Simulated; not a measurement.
## Ga2Se2 bilayer (AA') in a perpendicular field

Aim: how the Ga2Se2 bilayer (AA') screens a field along its normal, and what the field does to its bands. A positive field points along +c.

Calculated with an electronic-structure code; plane-wave DFT, PBE-D3(BJ), built-in PAW, in the first sound run; inputs show where later runs differ.

**1. The structure**

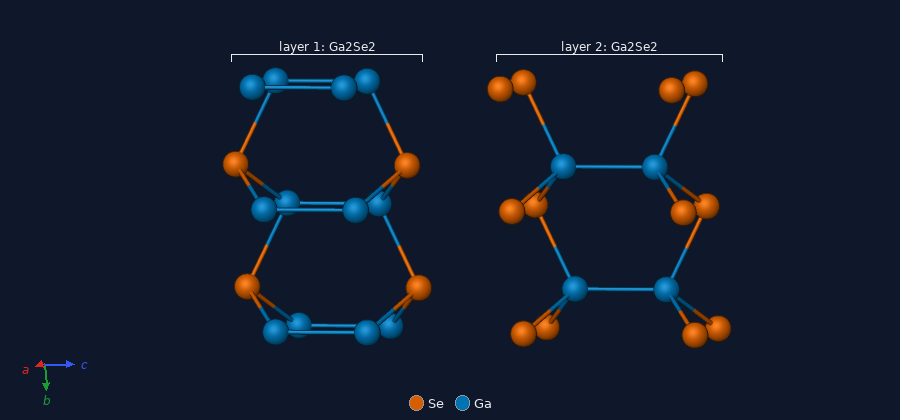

Start, viewed from the side, with the c axis across the page; selenium orange, gallium blue. 1×2×1 cells are drawn. Bonds to atoms that aren't drawn are left out. Some periodic images of atoms are drawn too.

The cell holds 8 atoms: 4 Se and 4 Ga. Cell: a = 3.822 Å, b = 3.822 Å, c = 30.238 Å, α = 90.0°, β = 90.0°, γ = 120.0°. Regions: layer 1: Ga2Se2, 4 atoms (2 Se and 2 Ga); layer 2: Ga2Se2, 4 atoms (2 Se and 2 Ga). Vacuum lies along c.

Structure file:

```cif
data_structure
_symmetry_space_group_name_H-M 'P 1'
_symmetry_Int_Tables_number 1
_cell_length_a 3.8220
_cell_length_b 3.8220
_cell_length_c 30.2382
_cell_angle_alpha 90.000
_cell_angle_beta 90.000
_cell_angle_gamma 120.000
_cell_volume 382.53
loop_
_atom_site_label
_atom_site_type_symbol
_atom_site_fract_x
_atom_site_fract_y
_atom_site_fract_z
_atom_site_occupancy
Se1 Se 0.33333 0.66667 0.29764 1
Ga2 Ga 0.00000 0.00000 0.33284 1
Ga3 Ga 0.00000 0.00000 0.41353 1
Se4 Se 0.33333 0.66667 0.44874 1
Se5 Se 0.00000 0.00000 0.55126 1
Ga6 Ga 0.33333 0.66667 0.58647 1
Ga7 Ga 0.33333 0.66667 0.66716 1
Se8 Se 0.00000 0.00000 0.70236 1
```

**2. Relaxing the slab**

The starting cell is a guess, so the in-plane lattice and the atoms are relaxed first, with the slab cut off from its images along the normal. The program lengthens the vector along the normal by itself, so c and the volume that it reports differ from the typed ones.

The input, input.yaml:

```yaml
crystal:
  lattice:
    - [3.822, 0.0, 0.0]
    - [-1.911, 3.3099490933, 0.0]
    - [0.0, 0.0, 30.2382099526]
  atoms:
    - { symbol: Se, position: [0.3333333333, 0.6666666667, 0.2976366661] }
    - { symbol: Ga, position: [0.0, 0.0, 0.3328422054] }
    - { symbol: Ga, position: [0.0, 0.0, 0.4135348127] }
    - { symbol: Se, position: [0.3333333333, 0.6666666667, 0.4487403519] }
    - { symbol: Se, position: [0.0, 0.0, 0.5512596481] }
    - { symbol: Ga, position: [0.3333333333, 0.6666666667, 0.5864651873] }
    - { symbol: Ga, position: [0.3333333333, 0.6666666667, 0.6671577946] }
    - { symbol: Se, position: [0.0, 0.0, 0.7023633339] }
  periodic: [true, true, false]
kpoints:
  mp_grid: { grid: [12, 12, 1] }
hamiltonian:
  xc: pbe
  dispersion: d3bj
scf:
  occupations: { method: fermi_dirac, width: 0.05 }
  convergence: { dr2_threshold: 1.0e-09 }
relax:
  f_tol: 0.004
  max_steps: 90
  cell: {}
output:
  write_potential: true
  write_density: true
  volumetric_format: npy
```

Started as:

```bash
dft run input.yaml --threads 8 --pin off --max-ram 12288MiB --backend cpu --events-out ev --progress --plain --runs-dir out
```

Numbers of over 12 decimals in the logs are rounded to 6 here.

The log of the run:

```text
Warning: crystal.periodic: the lattice vector that does not repeat stood 0.000° off the slab's normal, 30.238 Å along it as the deck builds it. The run solves the slab on a vector along the normal, 48.276 Å long, with every atom where it was (on the deck's vector they left 18.00 Å outside them, and the widest stretch free of ions among them is 3.10 Å). A fractional position that the run reports is one of the run's ce [...]
Warning: relax.cell: scf.convergence.dr2_threshold = 1e-9 eV is looser than the 1.6176715018e-10 eV advised for a relaxation that steers and ends on the stress (1e-10 eV for each atom of the cell: 8, times the square of relax.cell.stress_2d_tol = 0.05 N/m over 22.2 Å (the atoms' height at the walk's start and 5 Å past either face), 2.248e-2 GPa, over a crystal's default 0.05). What an SCF threshold leaves in a stress goes as its square root, and in the free energy as the threshold itself, and one threshold admits the most on a small cell: [figures from the program's tests cut] Set scf.convergence.dr2_threshold to 1.6176715018e-10 eV or tighter. [rest of the remark cut]
crystal.periodic: the lattice vector that does not repeat stood 0.000° off the slab's normal, 30.238 Å along it as the deck builds it. The run solves the slab on a vector along the normal, 48.276 Å long, with every atom where it was (on the deck's vector they left 18.00 Å outside them, and the widest stretch free of ions among them is 3.10 Å). A fractional position that the run reports is one of the run's cell, which [...]
Engine: dft, aarch64-unknown-linux-gnu
Pseudopotentials: kind: paw
Pseudopotential: Se, paw, valence charge 16, recommended cutoff 420 eV (normal), Se.paw
Pseudopotential: Ga, paw, valence charge 13, recommended cutoff 420 eV (normal), Ga.paw
Functional definition: PBE
  parameter kappa = 0.804
  parameter beta = 0.066725
  exchange = pbe_x(kappa = kappa, mu = beta*pi^2/3)
  correlation = pbe_c(beta = beta)
Crystal: 8 atoms, lattice volume = 610.727 Å³
Basis set: ecut = 420 eV, 11921 PW (Γ), exchange–correlation on 54×54×648 points (8 copies of the dense FFT grid, shifted against one another)
Bands: 70, of which v1, the nominal top of the filled ones, is band 58 counted from 1 (57 counted from 0)
Symmetry: 12 space group operations
Space group: P-3m1 (ITA 164), of the structure as read, at distance tolerance 8.5e-5 Å
k-points: 19 of 144
Non-local potential: Se, projectors of the file, l = 0: 2, l = 1: 2, l = 2: 3, l = 3: 1
Non-local potential: Ga, projectors of the file, l = 0: 2, l = 1: 2, l = 2: 3, l = 3: 1
PAW form: soft (Blöchl's): semilocal exchange-correlation on the pseudo side does not see the compensation charge
PAW one-centre angular grid: Se, 590 points (default); XC on 64 Gauss nodes
PAW one-centre angular grid: Ga, 590 points (default); XC on 64 Gauss nodes
Initial density: superposition of atomic densities (neutral atoms: chi_scale 0, normalization atom), corrected by the library's trained network
Initial wavefunctions: pseudopotential atomic-orbital guess
Functional: x = pbe(κ = 0.804, μ = 0.219515), c = pbe(β = 0.066725)
SCF iter   1: F=—  HF=-37014.960460 eV  |F-HF|=—  |Δ(HF+E_count)|=         —  Δρ=9.73e-4  dr2=8.47e-3  ethr=1.77e-3  ⟨swp⟩=9.5  Hψ=6397  notcnv=0  defer=20
preconditioner: auto → Resta (q_TF=auto, 2.069 Å⁻¹)  ε∞=1.8  [insulator: Δε(μ)=0.937 eV  Ē_g=14.601 eV  σ=0.050 eV  W_gap=1.00  n_scr=108 (ndim 8)  ℏωp=13.1 eV  f_vac=0.678  D(μ)=0.00/eV (n_scr^D=0)  ε∞_Penn≈1.8  vacuum switching on, ρ_ref=1.5e-2 e/Å³]
SCF iter   2: F=—  HF=-37014.960235 eV  |F-HF|=—  |Δ(HF+E_count)|=   2.25e-4  Δρ=4.92e-4  dr2=8.38e-3  ethr=7.30e-6  ⟨swp⟩=3.6  Hψ=3281  notcnv=0  defer=92
SCF iter   3: F=—  HF=-37014.959620 eV  |F-HF|=—  |Δ(HF+E_count)|=   6.15e-4  Δρ=3.49e-4  dr2=1.93e-3  ethr=7.22e-6  ⟨swp⟩=2.1  Hψ=1475  notcnv=0  defer=92
SCF iter   4: F=—  HF=-37014.959756 eV  |F-HF|=—  |Δ(HF+E_count)|=   1.36e-4  Δρ=1.64e-4  dr2=2.36e-4  ethr=1.67e-6  ⟨swp⟩=3.3  Hψ=1865  notcnv=0  defer=92
SCF iter   5: F=—  HF=-37014.959800 eV  |F-HF|=—  |Δ(HF+E_count)|=   4.35e-5  Δρ=6.13e-5  dr2=2.11e-5  ethr=2.03e-7  ⟨swp⟩=2.7  Hψ=1951  notcnv=0  defer=92
SCF iter   6: F=—  HF=-37014.959819 eV  |F-HF|=—  |Δ(HF+E_count)|=   1.91e-5  Δρ=1.85e-5  dr2=2.91e-6  ethr=1.82e-8  ⟨swp⟩=3.5  Hψ=2838  notcnv=0  defer=92
SCF iter   7: F=—  HF=-37014.959926 eV  |F-HF|=—  |Δ(HF+E_count)|=   1.07e-4  Δρ=6.86e-6  dr2=3.09e-7  ethr=2.51e-9  ⟨swp⟩=2.5  Hψ=2177  notcnv=0  defer=98
SCF iter   8: F=—  HF=-37014.959926 eV  |F-HF|=—  |Δ(HF+E_count)|=   3.93e-7  Δρ=2.78e-6  dr2=4.61e-8  ethr=2.66e-10  ⟨swp⟩=2.9  Hψ=2259  notcnv=0  defer=98
SCF iter   9: F=—  HF=-37014.959926 eV  |F-HF|=—  |Δ(HF+E_count)|=   6.24e-8  Δρ=7.22e-7  dr2=3.09e-9  ethr=3.98e-11  ⟨swp⟩=2.8  Hψ=2583  notcnv=0  defer=102
SCF iter  10: F=-37014.959926 eV  HF=-37014.959926 eV  |F-HF|=6.69e-10  |Δ(HF+E_count)|=   1.16e-8  Δρ=1.80e-7  dr2=1.52e-10  ethr=1.00e-12  ⟨swp⟩=10.2  Hψ=9657  notcnv=0
SCF 1 converged in 10 iterations: F = -37014.959926 eV  dr2 = 1.52e-10
  greatest PAW one-centre occupation: 1.000 electrons in one spin orbital (limit 2), on the Se atom at site 4 (counted from 0), in its partial waves of l = 2
relax step   1: F+E_penalty+E_count = -37014.95992636 eV  Δ(F+E_penalty+E_count) = +0.000e0 eV  max|allowed force component| = 6.782e-1 eV/Å  Δτ_max = 0.0000 Å  P = +1.101 N/m  Ω = 610.727 Å³  fix = [c, alpha, beta]  reactions: c +0.000 N/m  (10 SCF iters, accepted)
Crystal: 8 atoms, lattice volume = 591.167 Å³
Basis set: ecut = 420 eV, 11609 PW (Γ), exchange–correlation on 54×54×648 points (8 copies of the dense FFT grid, shifted against one another)
Initial density: handed on by an earlier stage of this run
Initial wavefunctions: those handed on with the density
iter 1 solved again at ethr=1.07e-4 eV; its pass at ethr=3.10e-3 eV (dr2=1.24e-1 eV) is discarded
SCF iter   1: F=—  HF=-37015.103254 eV  |F-HF|=—  |Δ(HF+E_count)|=         —  Δρ=4.17e-3  dr2=1.25e-1  ethr=1.07e-4  ⟨swp⟩=3.5  Hψ=7165  notcnv=0
preconditioner: auto → Resta (q_TF=auto, 2.080 Å⁻¹)  ε∞=1.8  [insulator: Δε(μ)=1.482 eV  Ē_g=14.475 eV  σ=0.050 eV  W_gap=1.00  n_scr=96 (ndim 8)  ℏωp=13.3 eV  f_vac=0.668  D(μ)=0.00/eV (n_scr^D=0)  ε∞_Penn≈1.8  vacuum switching on, ρ_ref=1.5e-2 e/Å³]
SCF iter   2: F=—  HF=-37015.079088 eV  |F-HF|=—  |Δ(HF+E_count)|=   2.42e-2  Δρ=1.99e-3  dr2=3.81e-2  ethr=1.07e-4  ⟨swp⟩=3.7  Hψ=2206  notcnv=0
SCF iter   3: F=—  HF=-37015.077862 eV  |F-HF|=—  |Δ(HF+E_count)|=   1.23e-3  Δρ=1.27e-3  dr2=3.99e-2  ethr=3.29e-5  ⟨swp⟩=3.9  Hψ=2600  notcnv=0  defer=6
[...]
SCF iter   6: F=—  HF=-37015.110023 eV  |F-HF|=—  |Δ(HF+E_count)|=   6.29e-5  Δρ=4.10e-5  dr2=2.50e-5  ethr=8.48e-8  ⟨swp⟩=2.7  Hψ=2344  notcnv=0  defer=97
SCF iter   7: F=—  HF=-37015.110019 eV  |F-HF|=—  |Δ(HF+E_count)|=   3.41e-6  Δρ=1.04e-5  dr2=1.19e-6  ethr=2.16e-8  ⟨swp⟩=3.7  Hψ=2592  notcnv=0  defer=97
SCF iter   8: F=—  HF=-37015.110128 eV  |F-HF|=—  |Δ(HF+E_count)|=   1.09e-4  Δρ=5.51e-6  dr2=2.34e-7  ethr=1.02e-9  ⟨swp⟩=2.9  Hψ=2630  notcnv=0  defer=97
SCF iter   9: F=—  HF=-37015.110129 eV  |F-HF|=—  |Δ(HF+E_count)|=   1.93e-7  Δρ=2.06e-6  dr2=2.57e-8  ethr=2.01e-10  ⟨swp⟩=2.9  Hψ=2493  notcnv=0  defer=97
SCF iter  10: F=—  HF=-37015.110129 eV  |F-HF|=—  |Δ(HF+E_count)|=   4.34e-8  Δρ=7.45e-7  dr2=4.13e-9  ethr=2.22e-11  ⟨swp⟩=2.6  Hψ=2553  notcnv=0  defer=97
SCF iter  11: F=-37015.110129 eV  HF=-37015.110129 eV  |F-HF|=1.67e-10  |Δ(HF+E_count)|=  1.02e-10  Δρ=2.12e-7  dr2=2.45e-10  ethr=1.00e-12  ⟨swp⟩=10.3  Hψ=9299  notcnv=0
SCF 3 converged in 11 iterations: F = -37015.110129 eV  dr2 = 2.45e-10
relax step   3: F+E_penalty+E_count = -37015.11012858 eV  Δ(F+E_penalty+E_count) = -3.617e-2 eV  max|allowed force component| = 8.367e-2 eV/Å  Δτ_max = 0.1925 Å  P = -0.359 N/m  Ω = 595.635 Å³  energy of the carried Pulay correction = +8.967e-4 eV  fix = [c, alpha, beta]  reactions: c -0.000 N/m  (11 SCF iters, accepted)
[...]
relax step   4: F+E_penalty+E_count = -37015.11169693 eV  Δ(F+E_penalty+E_count) = -1.568e-3 eV  max|allowed force component| = 2.855e-2 eV/Å  Δτ_max = 0.0325 Å  P = -0.168 N/m  Ω = 595.316 Å³  energy of the carried Pulay correction = +9.159e-4 eV  fix = [c, alpha, beta]  reactions: c -0.000 N/m  (9 SCF iters, accepted)
[...]
relax step   5: F+E_penalty+E_count = -37015.11127073 eV  Δ(F+E_penalty+E_count) = +4.262e-4 eV  max|allowed force component| = 7.329e-2 eV/Å  Δτ_max = 0.0102 Å  P = -0.137 N/m  Ω = 595.240 Å³  energy of the carried Pulay correction = +9.204e-4 eV  fix = [c, alpha, beta]  (9 SCF iters, rejected (line search))
[...]
relax step   6: F+E_penalty+E_count = -37015.11200455 eV  Δ(F+E_penalty+E_count) = -3.076e-4 eV  max|allowed force component| = 4.905e-3 eV/Å  Δτ_max = 0.0049 Å  P = -0.093 N/m  Ω = 594.715 Å³  energy of the carried Pulay correction = +9.521e-4 eV  fix = [c, alpha, beta]  reactions: c -0.000 N/m  (8 SCF iters, accepted)
[...]
relax step   7: F+E_penalty+E_count = -37015.11209103 eV  Δ(F+E_penalty+E_count) = -8.648e-5 eV  max|allowed force component| = 3.659e-4 eV/Å  Δτ_max = 0.0039 Å  P = -0.005 N/m  Ω = 594.177 Å³  energy of the carried Pulay correction = +9.845e-4 eV  fix = [c, alpha, beta]  reactions: c -0.000 N/m  (8 SCF iters, accepted)
Initial wavefunctions: pseudopotential atomic-orbital guess (no wavefunctions were taken with the density)
iter 1 solved again at ethr=2.97e-7 eV; its pass at ethr=3.10e-3 eV (dr2=3.44e-4 eV) is discarded
SCF iter   1: F=—  HF=-37015.111004 eV  |F-HF|=—  |Δ(HF+E_count)|=         —  Δρ=1.49e-5  dr2=3.96e-7  ethr=2.97e-7  ⟨swp⟩=4.9  Hψ=10977  notcnv=0
SCF iter   2: F=—  HF=-37015.111116 eV  |F-HF|=—  |Δ(HF+E_count)|=   1.12e-4  Δρ=1.52e-5  dr2=5.98e-7  ethr=3.41e-10  ⟨swp⟩=4.2  Hψ=3929  notcnv=0
SCF iter   3: F=—  HF=-37015.111116 eV  |F-HF|=—  |Δ(HF+E_count)|=   8.85e-8  Δρ=3.14e-6  dr2=2.55e-8  ethr=3.41e-10  ⟨swp⟩=2.0  Hψ=2052  notcnv=0
SCF iter   4: F=—  HF=-37015.111116 eV  |F-HF|=—  |Δ(HF+E_count)|=   1.25e-8  Δρ=8.66e-7  dr2=1.98e-8  ethr=2.20e-11  ⟨swp⟩=3.0  Hψ=2666  notcnv=0
SCF iter   5: F=-37015.111116 eV  HF=-37015.111116 eV  |F-HF|=8.22e-10  |Δ(HF+E_count)|=   3.46e-9  Δρ=2.68e-7  dr2=7.74e-10  ethr=1.00e-12  ⟨swp⟩=12.2  Hψ=10693  notcnv=0
SCF 8 converged in 5 iterations: F = -37015.111116 eV  dr2 = 7.74e-10
relax step   8: F+E_penalty+E_count = -37015.11111607 eV  Δ(F+E_penalty+E_count) = +9.750e-4 eV  max|allowed force component| = 3.762e-4 eV/Å  Δτ_max = 0.0000 Å  P = -0.004 N/m  Ω = 594.177 Å³  fix = [c, alpha, beta]  reactions: c -0.000 N/m  stress off target by 4.38e-3 N/m on what of the cell is left free  SCF on the basis re-selected at this cell (its energy is not comparable with the rows above)  (5 SCF iters)
basis re-selected at this cell: Δ(F+E_penalty+E_count) = +9.750e-4 eV, ΔP = +0.001 N/m vs the last step (what re-selecting the basis moved, of the pressure what is left beyond the Pulay correction that the steps carried, after the strain that the cell walked since its last selection, with what the two solves' SCF thresholds leave and, on support functions, any second-order correction that the steps lacked; it is no m [...]
SCF converged after 5 iterations
Free energy (F): -37015.111116 eV
Harris-Foulkes:  -37015.111116 eV  (|F-HF|=8.22e-10)
Internal energy: -37015.111116 eV  (E = F + TS)
E sigma→0 (E₀):  -37015.111116 eV
Entropy (-TS):   -0.000000 eV (-0.000 meV/atom)
Fermi energy:    -4.649149 eV
--- Per-component energies (eV) ---
  E_band       = -3296.329474
  E_kinetic    = 935.172622
  E_local      = -702208.620029  (includes V_loc(G=0)·N_el)
  E_nonlocal   = -684.550282
  E_hartree    = 350026.339406
  E_xc         = -692.399452
  E_vxc        = -623.353749  (∫ρ·V_xc dr)
  E_paw        = -15599.678732  (= ΣΔE_a)
  E_vpaw       = -767.663212  (= ΣTr[D̂ρ^β])
  E_aug_tail   = -0.002790  (compensation charges beyond the density's cutoff)
  E_ewald      = 331210.665164
  E_disp       = -2.037024  (pairwise vdW)
  E_smearing   = -0.000000  (= −TS)
  E_closure    = 0.000000  (closes the sum)
  Σ components = -37015.111116   (vs F -37015.111116, Δ=0.00e0)
--- Forces (eV/Å), atoms counted from 1 ---
  atom   1  Se     0.00000000    -0.00000000     0.00013746
  atom   2  Ga    -0.00000000    -0.00000000     0.00037617
  atom   3  Ga    -0.00000000     0.00000000     0.00032695
  atom   4  Se     0.00000000    -0.00000000     0.00036994
  atom   5  Se    -0.00000000     0.00000000    -0.00036994
  atom   6  Ga     0.00000000    -0.00000000    -0.00032695
  atom   7  Ga     0.00000000     0.00000000    -0.00037617
  atom   8  Se    -0.00000000     0.00000000    -0.00013746
  max |Σ_I F_I| component: 4.63e-18 eV/Å
--- 2D stress c σ (N/m, compression-positive) ---
       -0.004383      -0.000000       0.000000
       -0.000000      -0.004383      -0.000000
        0.000000      -0.000000      -0.000000
  P = ½ c Tr σ = -0.0044 N/m
--- Band table (eV; the first three rows and the last of 19) ---
  k-point 0: bands = [... 54 lower, -6.2643, -6.2157, -6.2157, -5.5182, -3.9394, -3.3960, -2.8395, -2.7801, ... 8 higher]
  k-point 1: bands = [... 54 lower, -6.3719, -6.3160, -6.0757, -5.4686, -3.4234, -3.0248, -2.4095, -2.3429, ... 8 higher]
  k-point 2: bands = [... 54 lower, -6.6390, -6.5696, -6.0171, -5.5563, -2.7847, -2.6431, -2.5005, -2.3132, ... 8 higher]
  k-point 18: bands = [... 54 lower, -7.4588, -7.4588, -7.1209, -7.1209, -3.4138, -3.1034, -2.4786, -2.4786, ... 8 higher]
  the weakly bound empty levels are not read free of the cell's end (no_gap_told)
--- Relaxed structure (7 steps of the walk, 6 accepted, 1 SCFs on fresh bases) ---
  F+E_penalty+E_count = -37015.11111607 eV   max|allowed force component| = 3.762e-4 eV/Å   (the final SCF, on the basis selected at the relaxed cell)
  cell:  # Å, volume = 594.1770 Å³
    - [3.769859, 0.0, 0]
    - [-1.884929, 3.264793, 0]
    - [0, 0, 48.276420]
  atoms:
    - { symbol: Se, position: [0.333333, 0.666667, 0.180598] }
    - { symbol: Ga, position: [-3.328076960155379e-17, -4.625929269486897e-17, 0.205065] }
    - { symbol: Ga, position: [-3.311623566537034e-17, -4.625929269486897e-17, 0.255709] }
    - { symbol: Se, position: [0.333333, 0.666667, 0.280128] }
    - { symbol: Se, position: [-2.622874020739094e-17, -4.625929269486897e-17, 0.346228] }
    - { symbol: Ga, position: [0.333333, 0.666667, 0.370646] }
    - { symbol: Ga, position: [0.333333, 0.666667, 0.421290] }
    - { symbol: Se, position: [-1.8317993557882946e-17, -4.625929269486897e-17, 0.445757] }
```

It took 55 s on 8 threads of Arm Neoverse V2, shared host; peak memory 2.4 GiB; 7.1 min of CPU time.

Step by step:

| step | energy less that of the first step (eV) | largest force component (eV/Å) | volume (Å³) |
| --- | --- | --- | --- |
| 1 | 0.0000 | 0.6782 | 610.73 |
| 2 | -0.1140 | 0.3594 | 591.17 |
| 3 | -0.1502 | 0.0837 | 595.64 |
| 4 | -0.1518 | 0.0285 | 595.32 |
| 5 | -0.1513 | 0.0733 | 595.24 |
| 6 | -0.1521 | 0.0049 | 594.71 |
| 7 | -0.1522 | 0.0004 | 594.18 |
| 8* | -0.1512 | 0.0004 | 594.18 |

Relaxation steps marked * repeat the geometry before them on a plane-wave basis chosen anew for their cell, so energy and pressure can jump there. Relaxation step 5 was tried and not accepted.

Forces are held to the 12 operations that the run works with; a distortion that breaks them can't arise in this run.

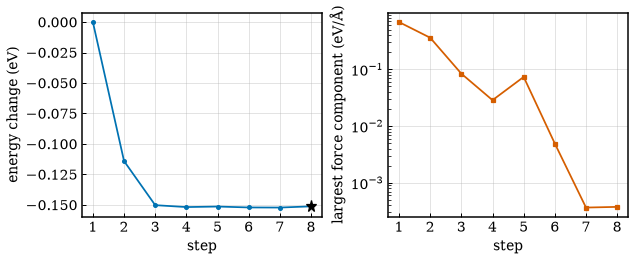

Energy and largest force along the relaxation. Stars mark steps on a basis chosen anew.

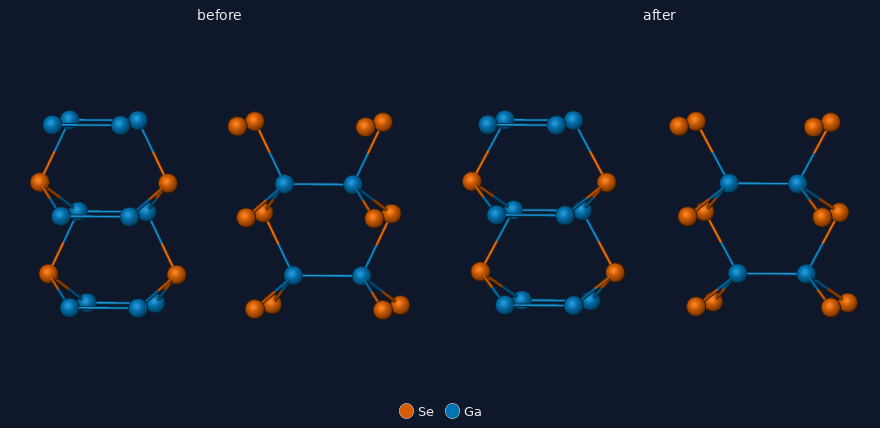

Before and after, at one scale. Bonds to atoms that aren't drawn are left out.

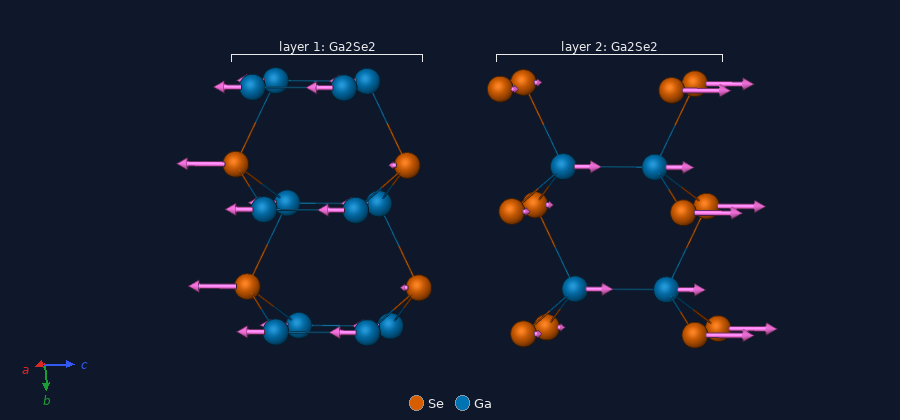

Displacements in the relaxation, exaggerated, measured against the changing cell; the longest in the cell stands for 0.28 Å. Bonds to atoms that aren't drawn are left out. 1×2×1 cells are drawn. Some periodic images of atoms are drawn too.

| cell as run | before | after | change |
| --- | --- | --- | --- |
| a (Å) | 3.822 | 3.770 | -1.4 % |
| b (Å) | 3.822 | 3.770 | -1.4 % |

The atoms that moved most (Å, along periodic axes as changes of fractional coordinates times the final cell, across vacuum about the mean position):

| atom | dx | dy | dz | length |
| --- | --- | --- | --- | --- |
| Se8 | 0.000 | 0.000 | 0.281 | 0.281 |
| Se1 | 0.000 | 0.000 | -0.281 | 0.281 |
| Ga7 | 0.000 | 0.000 | 0.165 | 0.165 |
| Ga2 | 0.000 | 0.000 | -0.165 | 0.165 |
| Ga6 | 0.000 | 0.000 | 0.160 | 0.160 |
| Ga3 | 0.000 | 0.000 | -0.160 | 0.160 |
| Se4 | 0.000 | 0.000 | -0.046 | 0.046 |
| Se5 | 0.000 | 0.000 | 0.046 | 0.046 |

The lattice constant a goes from 3.822 to 3.770 Å.

[end of part 1 of 4]

[Logs are printed without paths, hosts, clocks, repeated set-up lines and the standing remarks that a program may print on its own settings, such as how far it seeks lower states.]

[Hosts, paths, dates, database ids (printed as entryN), source tags and the programs' standing remarks are cut or masked in the printed files.]

[Maps of the electrostatic potential energy from the program leave out the sawtooth potential of an applied field or a dipole correction, so their vacuum need not be flat; planar profiles and work functions include it.]
